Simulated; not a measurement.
```xyz
7
charge 0, multiplicity 1
Al   -1.1655   -0.1928   -0.2565
C     0.0599   -1.0538    0.9927
H    -1.3227   -0.7379   -1.7422
H    -2.0482    1.0487    0.2004
H    -0.4656   -1.8543    1.5284
H     0.9115   -1.5196    0.4900
H     0.4378   -0.3639    1.7517
```

Describe the molecule in this file.

The molecule is CH5Al. This geometry has Cs symmetry. Coordination: 1 Al trigonal planar; 1 C tetrahedral.

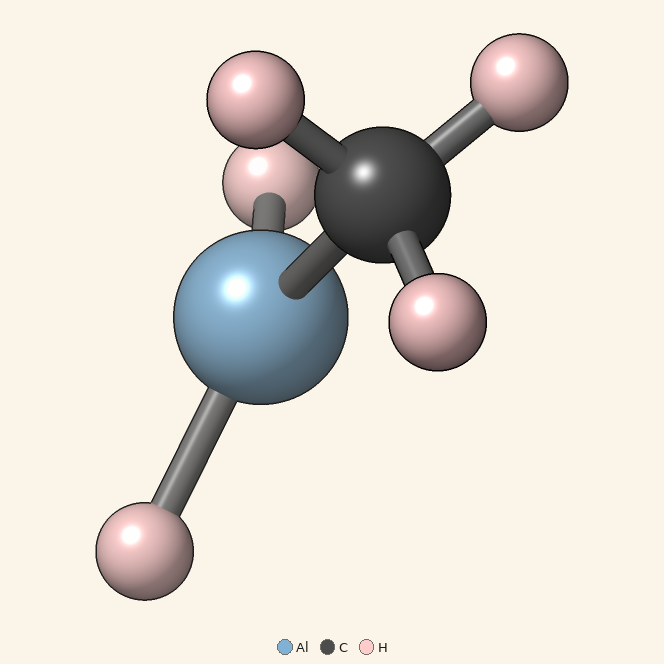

(Drawn from a calculation with the program.)

Timing: the BHLYP-D4/def2-TZVPP run behind this (7 atoms in its input) needed 0.65 s (wall time) on 4 threads of Arm Neoverse V1. The host was shared with other jobs. The program was a development build.
